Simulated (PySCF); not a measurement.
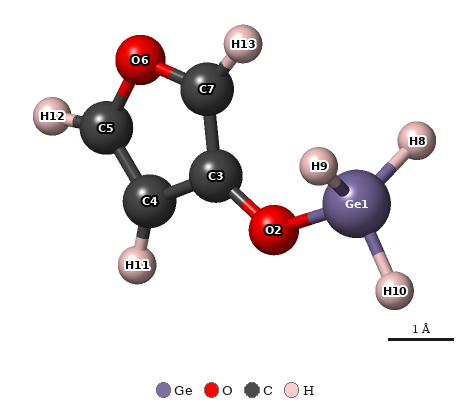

Fig. 1: The structure (ball-and-stick view, seen at a tilt; atoms are numbered from 1 in the order of the input). Sticks mark near contacts. Bond lengths as drawn: C–C 1.36 to 1.42 Å, C–H 1.07 Å, C–O 1.34 to 1.35 Å, Ge–H 1.49 to 1.50 Å and Ge–O 1.76 Å.

## C₄H₆GeO₂: excited-state calculation

The run: excited-state calculation of C₄H₆GeO₂, SMILES [GeH3][O]c1ccoc1. Method and program: TDDFT PBE0/def2-SVPD, vertical, gas phase, core orbitals frozen in the response (PySCF 2.14.0).

The geometry comes from this level: GFN2-xTB.

**Input**
```
{"job": {"kind": "uv", "xc": "PBE0", "basis": "def2-SVPD", "nstates": 6, "ntriplets": 2}, "charge": 0, "multiplicity": 1}
Ge     2.493945    -0.034293    -0.032122
O      0.941064    -0.513126    -0.695032
C     -0.282352    -0.170823    -0.236666
C     -1.509989    -0.601111    -0.813837
C     -2.486126    -0.033708    -0.057033
O     -1.963548     0.704476     0.931923
C     -0.620799     0.620472     0.821753
H      2.621498     1.461654    -0.077351
H      2.608009    -0.525311     1.382002
H      3.389790    -0.739493    -0.987091
H     -1.624514    -1.238041    -1.665507
H     -3.554980    -0.080442    -0.122062
H     -0.016386     1.150232     1.533293
```

The first line tells a small driver script what to run in PySCF; the rest is the geometry in Å.

Run as:
```bash
OMP_NUM_THREADS=1 python <driver script> task.json out
```

**Output**
```
coarse grid: 53328 points
cycle   1  E = -2382.2804140196  dE =  7.537e-01  |g| = 7.528e-01  |ddm| = 6.425e+00
cycle   2  E = -2382.1361396058  dE =  1.443e-01  |g| = 1.160e+00  |ddm| = 2.385e+00
cycle   3  E = -2382.3725068691  dE = -2.364e-01  |g| = 1.622e-01  |ddm| = 1.662e+00
cycle   4  E = -2382.3771349812  dE = -4.628e-03  |g| = 5.838e-02  |ddm| = 2.751e-01
cycle   5  E = -2382.3776722595  dE = -5.373e-04  |g| = 2.620e-02  |ddm| = 1.002e-01
cycle   6  E = -2382.3778085481  dE = -1.363e-04  |g| = 5.186e-03  |ddm| = 3.885e-02
cycle   7  E = -2382.3778137988  dE = -5.251e-06  |g| = 1.336e-03  |ddm| = 1.128e-02
final grid: 112520 points
cycle   8  E = -2382.3778194007  dE =  6.381e-07  |g| = 2.111e-03  |ddm| = 8.440e-03
cycle   9  E = -2382.3778173684  dE =  2.032e-06  |g| = 3.519e-03  |ddm| = 8.741e-03
cycle  10  E = -2382.3778204968  dE = -3.128e-06  |g| = 3.594e-04  |ddm| = 5.529e-03
cycle  11  E = -2382.3778205224  dE = -2.562e-08  |g| = 3.947e-05  |ddm| = 4.399e-04
cycle  12  E = -2382.3778205228  dE = -3.483e-10  |g| = 6.435e-06  |ddm| = 7.094e-05
```

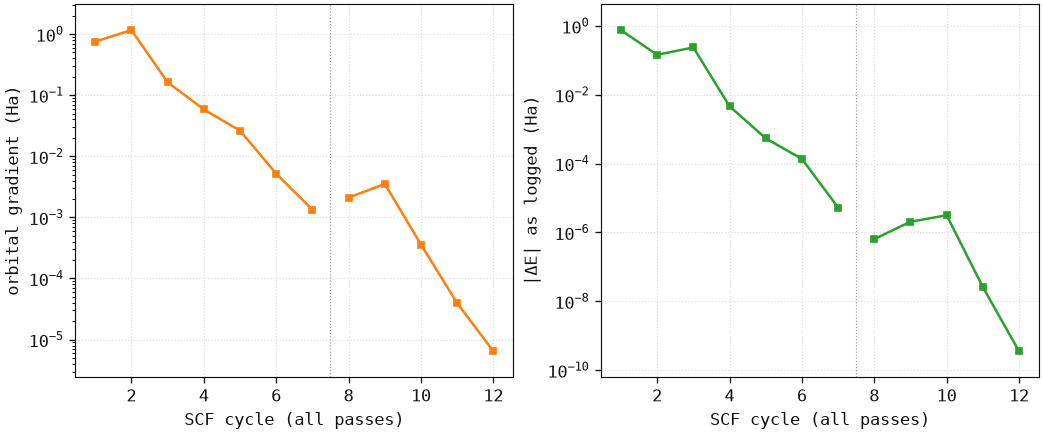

Fig. 2: Convergence of the self-consistent field: orbital gradient and size of the energy change against the SCF cycle. The dotted line marks the change from a coarse to the final integration grid. The first 7 cycles use a coarse grid, the final grid takes over at cycle 8, and the field converges after 12 cycles in all.

```
converged SCF energy = -2382.3778205228

Static polarisability (au): isotropic 79.054, principal 58.875 77.671 100.615

Singlet excitations
state   eV       nm        f      main configurations
  1   5.0832    243.9   0.00032   H->L 0.97
  2   5.6763    218.4   0.00561   H->L+1 0.95
  3   5.8762    211.0   0.08983   H->L+2 0.90
  4   6.3668    194.7   0.00035   H->L+3 0.83, H-1->L 0.11
  5   6.3864    194.1   0.00004   H-1->L 0.84, H->L+3 0.12
  6   6.4422    192.5   0.00325   H->L+4 0.92

Triplet excitations (Tamm-Dancoff, eV): 3.9471 4.9558
```

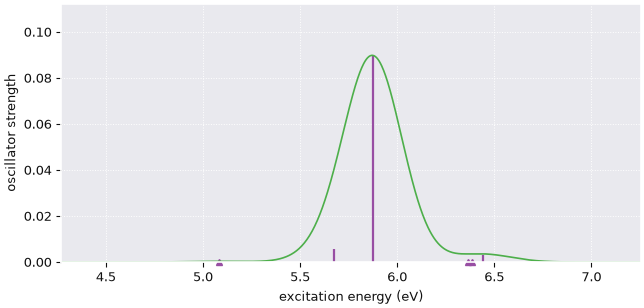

Fig. 3: Computed excitations as sticks (degenerate states added up, dark ones marked on the axis), with a Gaussian envelope of 0.35 eV full width at half maximum, scaled to the tallest. Of the 6 states the lowest lies at 5.08 eV (f = 0.000); the strongest line is at 5.88 eV, or 211 nm (f = 0.090).

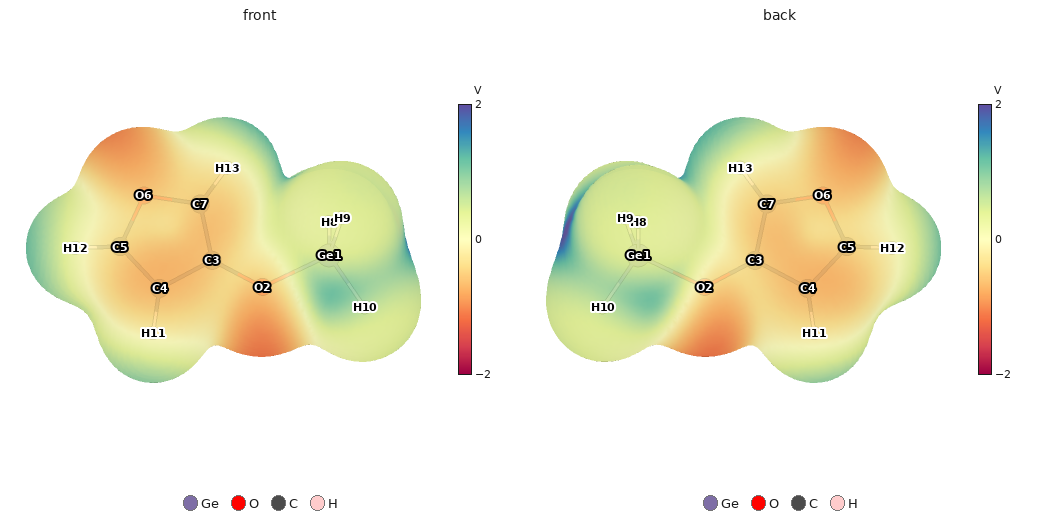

Fig. 4: The molecular electrostatic potential painted on the density surface at 0.002 e/bohr³, seen face on and from behind; the colour scale runs from red (negative) to blue (positive).

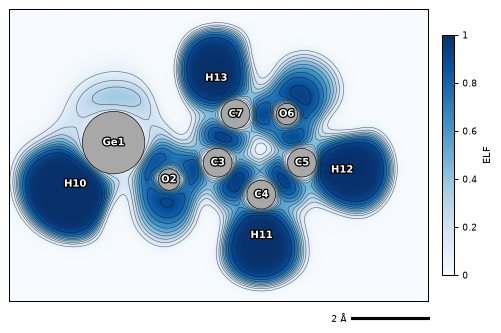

Fig. 5: Electron localisation function on the plane of atoms C3, C7 and O6. Grey discs, where drawn, cover atomic cores. C–O (1.34 Å): the ELF peaks at about 0.90 between the atoms, which marks a shared but strongly polarised pair. C–C (1.36 Å): the ELF peaks at about 0.95 between the atoms; a multiple bond by its length, whose ELF region spreads away from the axis. Ge–O (1.76 Å): the ELF peaks at about 0.85 in the valence shell of O, 0.6 Å from its nucleus, and is about 0.30 at the midpoint. C–H (1.07 Å): the ELF climbs to about 1 towards the hydrogen, as it does in any bond to H; a covalent bond by its length. C–C (1.42 Å): the ELF peaks at about 0.95 between the atoms (a covalent bond).

**Summary**

```json
{"quantity": "outcome", "value": "converged"}
{"quantity": "total energy", "value": "−2382.377821 hartree"}
{"quantity": "HOMO", "value": "−6.27 eV"}
{"quantity": "LUMO", "value": "−0.08 eV"}
{"quantity": "dipole moment", "value": "1.28 D"}
{"quantity": "mean polarisability", "value": "79.05 a.u."}
{"quantity": "lowest singlet excitation", "value": "5.08 eV"}
{"quantity": "hardware", "value": "1 CPU thread, shared host"}
{"quantity": "wall time", "value": "40 s"}
{"quantity": "peak memory", "value": "0.88 GiB"}
```

Spin–orbit coupling is left out, which matters for the heavy atoms.

Hardware: one thread of Arm Neoverse V1. The machine was shared with other jobs.
